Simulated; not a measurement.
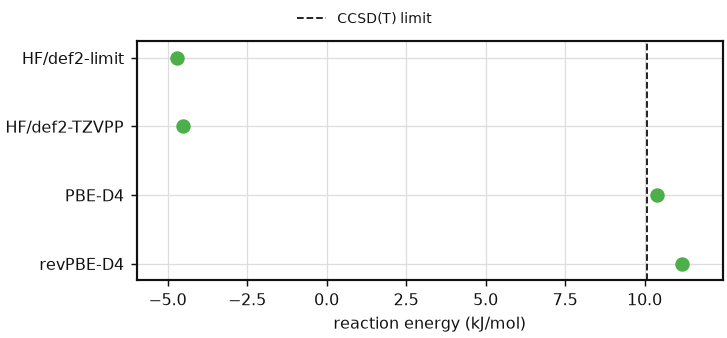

Electronic reaction energy of CH₃BCl₂Se (C[Se]B(Cl)Cl) + HBr (Br) → BBrCl₂ (ClB(Cl)Br) + CH₄Se (C[SeH]) (SMILES in brackets) at several levels (functionals in def2-TZVPP unless a basis is named), isolated molecules at PBE0-D4 triple-zeta geometries, minima by their frequencies, no zero-point or thermal terms. The line is frozen-core CCSD(T) at the basis limit (MP2 extrapolated from triple and quadruple zeta, plus CCSD(T) less MP2 in a smaller set).

### Which level comes closest to the line (CCSD(T) limit), and which misses most?

Closest PBE-D4 (10.4 kJ/mol), against 10.1 kJ/mol; farthest HF/def2-limit (−4.7 kJ/mol).

### What do zero-point energy and temperature add?

Zero-point change 2.5 kJ/mol; at 298.15 K and 1 bar the CCSD(T) limit plus thermal terms gives an enthalpy of reaction of 10.0 and a free energy of 5.1 kJ/mol (harmonic PBE0-D4 modes, ideal gas).

Known limits of this run: no scalar relativity up to krypton; outer-core shells are correlated without core-valence functions, which makes the correlated values less sure; one conformer of each flexible molecule.
